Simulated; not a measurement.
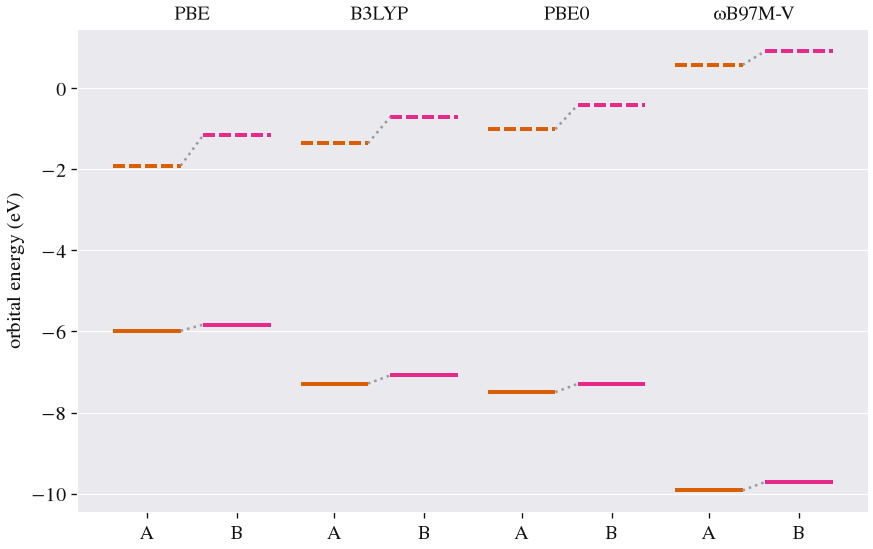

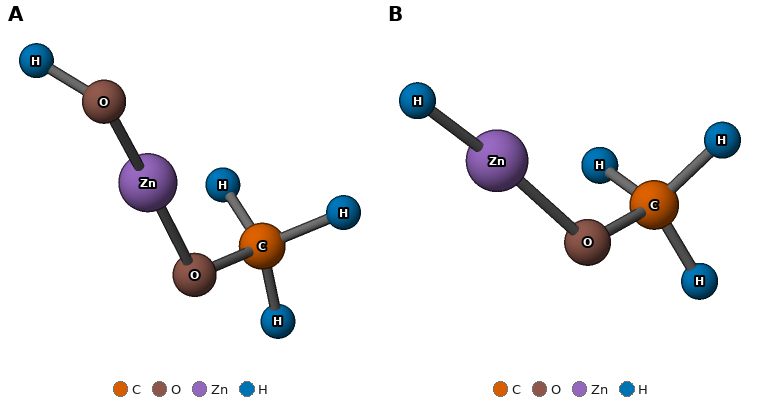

One change: A, CH₄O₂Zn (SMILES C[O][Zn][OH]), becomes B, CH₄OZn (SMILES C[O][ZnH]). OH on Zn is replaced by H. HOMO (solid) and LUMO (dashed) computed in def2-TZVPP at PBE0-D4/def2-TZVP geometries, both minima by their frequencies, gas phase. Empty levels above zero depend strongly on the basis.

**What does the change do to HOMO and LUMO?**

PBE: the HOMO rises by 0.16 eV, the LUMO rises by 0.75 eV, and the separation goes from 4.08 to 4.67 eV. B3LYP: the HOMO rises by 0.20 eV, the LUMO rises by 0.66 eV, and the separation goes from 5.93 to 6.38 eV. PBE0: the HOMO rises by 0.20 eV, the LUMO rises by 0.60 eV, and the separation goes from 6.49 to 6.89 eV. ωB97M-V: the HOMO rises by 0.21 eV, the LUMO rises by 0.34 eV, and the separation goes from 10.50 to 10.63 eV.

**Do the functionals agree on the effect?**

They agree on the direction for both levels; the HOMO shift lies between 0.16 and 0.21 eV and the LUMO shift between 0.34 and 0.75 eV, while the separations themselves differ by up to 6.4 eV between functionals.

Note: one conformer of each flexible molecule.
